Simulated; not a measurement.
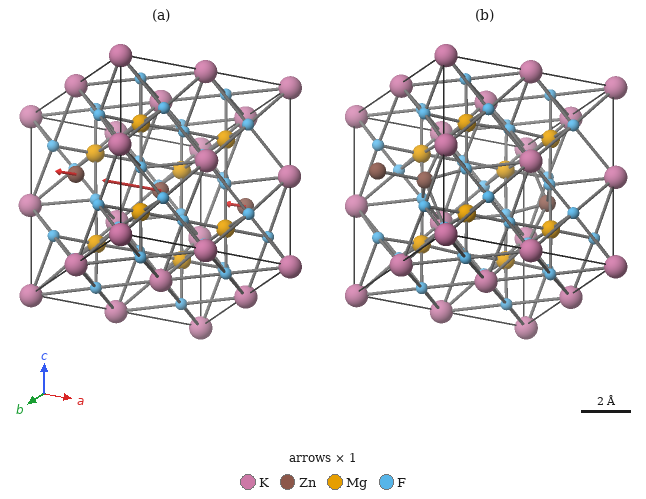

The structure of a defect cell of composition K6Zn2Mg8F24 before (left) and after (right) a relaxation, at one scale. The red arrows give the displacements, at their true length.

The picture is a ball-and-stick view of the cell of the calculation (origin shifted), seen from a free direction.

All numbers below come from DFT, PBEsol, PAW, plane waves.

Input file:
```yaml
crystal:
  lattice:
    - [7.982544, 0.000000, 0.000000]
    - [0.000000, 7.982544, 0.000000]
    - [0.000000, 0.000000, 7.982544]
  atoms:
    - { symbol: K, position: [0.999893, 0.001784, 0.998915] }
    - { symbol: K, position: [0.003650, 0.997649, 0.500222] }
    - { symbol: K, position: [0.000547, 0.501858, 0.003099] }
    - { symbol: K, position: [0.498826, 0.001836, 0.997951] }
    - { symbol: K, position: [0.493298, 0.000751, 0.501109] }
    - { symbol: K, position: [0.500080, 0.500666, 0.000251] }
    - { symbol: Zn, position: [0.996402, 0.497803, 0.502754] }
    - { symbol: Zn, position: [0.496353, 0.496843, 0.503014] }
    - { symbol: Mg, position: [0.249750, 0.253381, 0.251225] }
    - { symbol: Mg, position: [0.250100, 0.248478, 0.748190] }
    - { symbol: Mg, position: [0.254704, 0.750287, 0.246661] }
    - { symbol: Mg, position: [0.252605, 0.749941, 0.748768] }
    - { symbol: Mg, position: [0.747681, 0.249479, 0.252459] }
    - { symbol: Mg, position: [0.749491, 0.251594, 0.748650] }
    - { symbol: Mg, position: [0.753666, 0.752613, 0.247507] }
    - { symbol: Mg, position: [0.745906, 0.752764, 0.751719] }
    - { symbol: F, position: [0.250289, 0.248698, 0.000087] }
    - { symbol: F, position: [0.248262, 0.248127, 0.500800] }
    - { symbol: F, position: [0.249995, 0.747804, 0.999439] }
    - { symbol: F, position: [0.251519, 0.752377, 0.503327] }
    - { symbol: F, position: [0.749603, 0.252844, 0.000550] }
    - { symbol: F, position: [0.750299, 0.247806, 0.501725] }
    - { symbol: F, position: [0.748889, 0.751247, 0.001389] }
    - { symbol: F, position: [0.749396, 0.753433, 0.495292] }
    - { symbol: F, position: [0.998695, 0.251503, 0.251834] }
    - { symbol: F, position: [0.000684, 0.247956, 0.749492] }
    - { symbol: F, position: [0.001350, 0.749496, 0.251210] }
    - { symbol: F, position: [0.000018, 0.747749, 0.750991] }
    - { symbol: F, position: [0.498360, 0.249255, 0.249161] }
    - { symbol: F, position: [0.501804, 0.247012, 0.751026] }
    - { symbol: F, position: [0.501175, 0.754628, 0.248398] }
    - { symbol: F, position: [0.496992, 0.752326, 0.749716] }
    - { symbol: F, position: [0.253390, 0.001014, 0.248667] }
    - { symbol: F, position: [0.249914, 0.000618, 0.747399] }
    - { symbol: F, position: [0.249740, 0.496421, 0.246514] }
    - { symbol: F, position: [0.249379, 0.500426, 0.749007] }
    - { symbol: F, position: [0.749243, 0.001510, 0.246727] }
    - { symbol: F, position: [0.752926, 0.000422, 0.750578] }
    - { symbol: F, position: [0.749471, 0.497182, 0.252713] }
    - { symbol: F, position: [0.750933, 0.498937, 0.749654] }
  symmetry: { detect: false }
kpoints:
  mp_grid: { grid: [1, 1, 1], shift: [0.25, 0.25, 0.25] }
hamiltonian:
  xc: pbesol
scf:
  occupations: { method: fermi_dirac, width: 0.01 }
relax:
  f_tol: 0.03
  max_steps: 80
  escape_saddle: false
  adjacent_minimum: "off"
output:
  forces: true
  eigenvalues: true
  populations: true
  write_density: true
  write_potential: true
  elf: true
  volumetric_format: npy
```

Launched with:
```bash
dft run in.yaml --threads 8 --pin off --max-ram 13300MiB --runs-dir r --events-out ev --progress --plain
```

Question: What changed between the two?

Answer: Zn7 moves most: 2.75 Å along −a. By element the largest moves are Zn 2.75 Å, F 0.17 Å, K 0.15 Å, Mg 0.15 Å. The lattice vectors keep their values. Among the contacts that change: Zn7–Zn8 3.992 → 2.230 Å, Zn7–F24 2.838 → 2.152 Å, Zn8–F20 2.825 → 2.153 Å, Zn7–F39 2.805 → 2.152 Å. New near contacts form: Zn7–F22 (2.80 → 2.15 Å), Zn7–F24 (2.84 → 2.15 Å), Zn7–F39 (2.81 → 2.15 Å), Zn7–F40 (2.78 → 2.15 Å). Bond angles that change, for instance: F18–Mg9–F35 92.3° → 86.0°, F17–Mg9–F33 88.3° → 93.5°, Mg9–F25–Mg13 180.0° → 175.2°. The energy falls by 2.960 eV per cell of the calculation in 16 geometry steps. The largest force component goes from 0.48 to 0.0071 eV/Å.

Limits of the set-up: the periodic images lie only 8.0 Å apart, so the values are limited by the cell's size.

The PBEsol relaxation behind this (40 atoms in its input) took 30 s of wall time on 8 threads of Intel Xeon 6975P-C. The host was shared, and the program was a development build.
